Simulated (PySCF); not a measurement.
# Cl2FH3Si2: what the fields show

```xyz
8

F     1.8833   -0.8046   -0.0356
Si    1.2316    0.6525    0.2660
Cl    1.8158    1.2460    2.1447
Si   -1.0955    0.4427    0.2667
Cl   -1.8301    2.3694    0.4925
H     1.7764    1.6165   -0.7239
H    -1.6050   -0.1209   -1.0158
H    -1.5446   -0.4003    1.4099
```

Geometry: PBE0-D3(BJ)/def2-SVP.

Computed with PBE0/pcSseg-1, SCF density, gas phase, non-relativistic (PySCF 2.14.0).

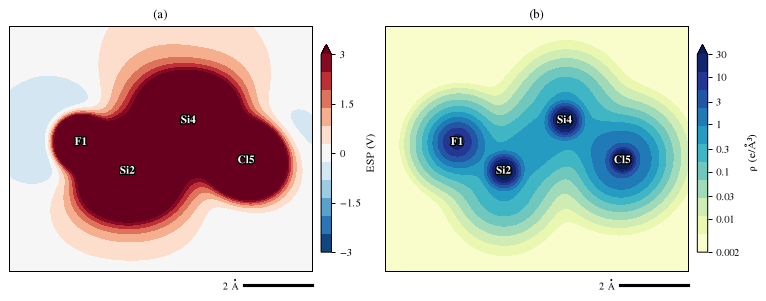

Figure 1. (a) electrostatic potential; (b) total electron density on the plane of atoms Si2, Si4 and Cl5.

> What do the fields say about this system?

The section cuts through F, Si and Cl sites. Si–F (1.62 Å): ρ at the midpoint is about 1 e/Å³. Si–Cl (2.07 Å): ρ at the midpoint is about 0.87 e/Å³. Si–Si (2.34 Å): ρ at the midpoint is about 0.69 e/Å³. In this plane, outside the dense part of the molecule, the potential is most negative (−0.8 V) near F1.

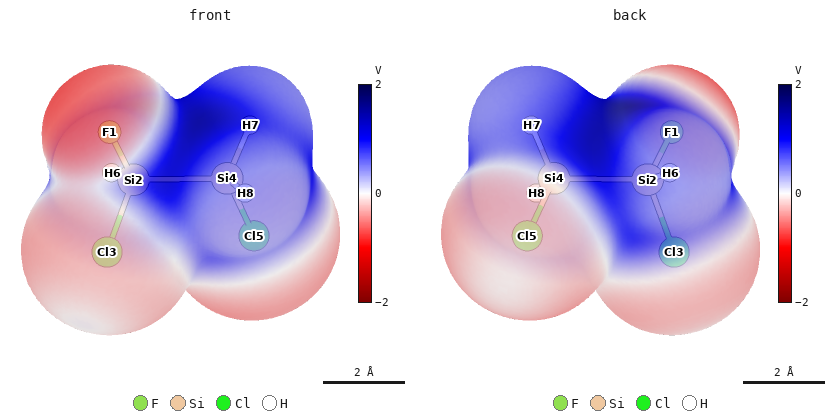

Figure 2. The molecular electrostatic potential painted on the density surface at 0.001 e/bohr³, seen from the front and from behind; red is negative and blue positive.

> Which sites attract a positive test charge, and which a negative one?

A positive charge is drawn to the negative regions and a negative charge to the positive ones. The most negative region (about −0.7 V) lies over F1, the most positive (about +1.6 V) over Si2.

> How polar is the molecule by this calculation?

Its dipole moment is 1.40 D.

The PBE0/pcSseg-1 NMR shielding run behind this (8 atoms in its input) took 11 s on one thread of Arm Neoverse V2, with a peak memory of 0.65 GiB. The host was shared with other jobs, which can slow a run.
